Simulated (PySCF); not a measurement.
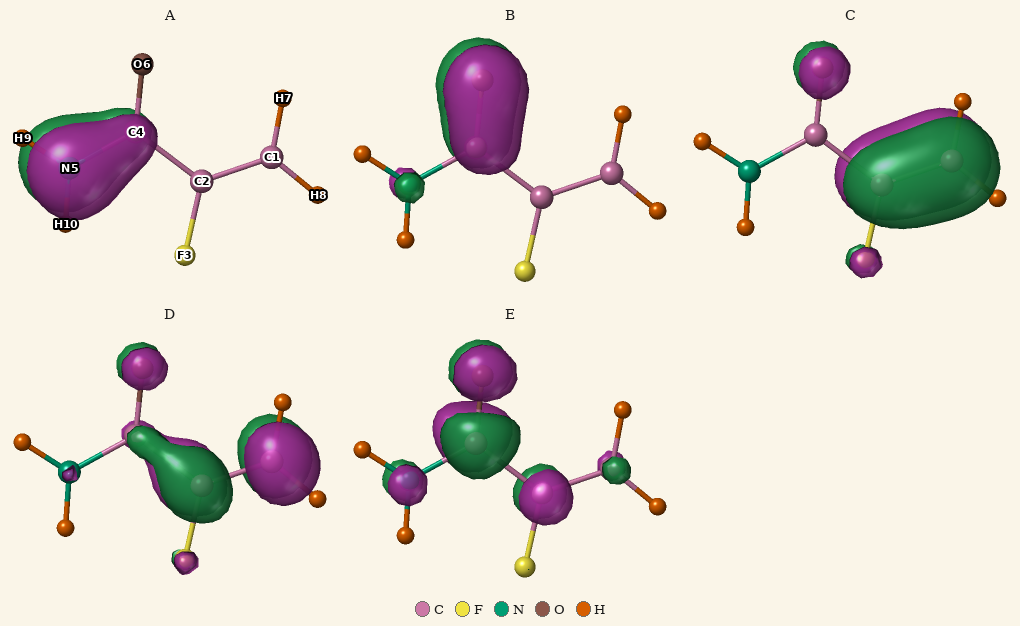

*C₃H₄FNO, SMILES `C=C(F)C(N)=O`. Natural orbitals of the π active space, CASSCF(6,5), singlet state, in order of falling occupation.*

Level of theory: 6-311G** basis (PySCF), at a geometry from GFN2-xTB. No frequency check shows the geometry to be a minimum.

**What are the natural occupation numbers?**

A 2.00, B 1.95, C 1.91, D 0.09, E 0.05.

**How multiconfigurational is the state?**

The leading determinant weighs 0.93; the effective number of unpaired electrons, Σ n²(2−n)², is 0.08; the most occupied of the weakly occupied orbitals holds 0.09 e, as in an ordinary closed-shell π system. The active space lowers the energy by 1.50 eV against Hartree–Fock.

**Where does the lowest triplet lie relative to the singlet, at this geometry and within this active space?**

4.32 eV above it by strongly contracted NEVPT2 (+4.19 eV by CASSCF); a small basis tends to put such gaps a few tenths of an eV too high. This is a vertical energy for π states alone; a state that uses lone pairs or σ orbitals may lie lower.

The PySCF run took 83 s on 1 thread of Intel(R) Xeon(R) Platinum 8488C (Sapphire Rapids) (shared host), peak memory 0.42 GiB.
